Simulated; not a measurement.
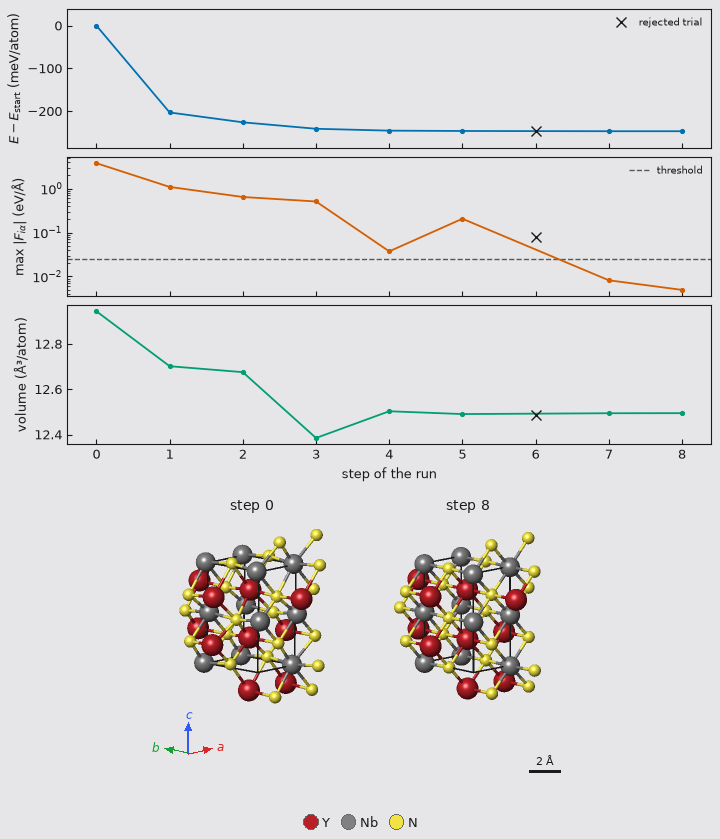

First and last geometry of a relaxation of a crystal of YNbN$_{2}$ (a generated structure, set up in P1) (coarse preliminary run), with the history of the run. Style: ball-and-stick. Shown: the cell of the calculation, from a free direction.

Theory: DFT PBE, scalar-relativistic, plane waves, PAW.

Input file:
```yaml
crystal:
  lattice:
    - [0.0341198741, 3.2519577948, -0.048448054]
    - [-0.0796567545, -0.0678849667, 4.7597126967]
    - [6.694170266, 0.0682397482, -0.1136986562]
  atoms:
    - { symbol: "Y", position: [0.4791365366, 0.5180389332, 0.263273367] }
    - { symbol: "Y", position: [0.51018222, 0.5292986053, 0.7354235421] }
    - { symbol: Nb, position: [0.9592284512, 0.0184637402, 0.0049663051] }
    - { symbol: Nb, position: [1.0337893863, -0.0097201721, 0.5057610752] }
    - { symbol: "N", position: [0.0306347095, 0.4496009098, 0.4802417159] }
    - { symbol: "N", position: [-0.0365107012, 0.5057645476, 1.03936687] }
    - { symbol: "N", position: [0.5312742655, -0.0130665787, 0.2530545346] }
    - { symbol: "N", position: [0.4922651322, 0.0016200147, 0.7179125901] }
basis:
  ecutwfc: 420
kpoints:
  mp_grid: { grid: [6, 6, 4] }
hamiltonian:
  xc: pbe
scf:
  occupations: { method: gaussian, width: 0.2 }
  lower_state_search: "off"
output:
  forces: true
  stress: true
  eigenvalues: true
relax:
  adjacent_minimum: "off"
  f_tol: 0.025
  max_steps: 60
  cell: { stress_tol: 0.25 }
```

Run as
```bash
dft run input.yaml --threads 1 --pin off --max-ram 2560MiB --backend cpu --events-out ev --progress --plain --runs-dir out
```

### Read the history and describe the run.

The run was cut off at its time limit before the program reported convergence, but its last step already meets the force threshold: the largest component is 0.005 eV/Å against 0.025 eV/Å. The pressure is within 0.01 GPa of its target. The energy falls by 247 meV per atom in 7 accepted moves (8 points after the start). Largest force component: 3.8 eV/Å at the start, 0.005 eV/Å at the end. Pressure: 0.48 GPa at the start and 0.01 GPa at the end. The line search rejected the trial step at point 6 of the run, counted from 0. The largest moves relative to the cell, 0.29 Å, are those of N5 and N6. N6 goes along [1 0 −1]. Largest moves by element: N 0.29 Å, Nb 0.18 Å, Y 0.17 Å. The volume changes by −3.5 %, with a 3.252 → 3.288 Å (+1.1 %), b 4.761 → 4.627 Å (−2.8 %), c 6.695 → 6.571 Å (−1.9 %), α 91.9° → 90.0°, β 88.8° → 90.0°, γ 91.7° → 90.0°. Among the contacts that change: Y2–N6 2.677 → 2.321 Å, Y1–Nb4 3.587 → 3.308 Å, Nb3–N8 2.562 → 2.286 Å, Y1–N5 2.064 → 2.326 Å. Bond angles that change, for instance: Y1–N5–Y2 160.9° → 179.9°, Y1–N5–Y2 161.9° → 179.9°, N5–Y1–N7 103.5° → 90.0°. The space group (tolerance 0.01 Å) goes from P1 (No. 1) to Pmmm (No. 47). The run took 9.2 min on 1 thread of Intel(R) Xeon(R) Processor @ 2.50GHz (Skylake/Cascade Lake), with other jobs on the host, peak memory 0.55 GiB.
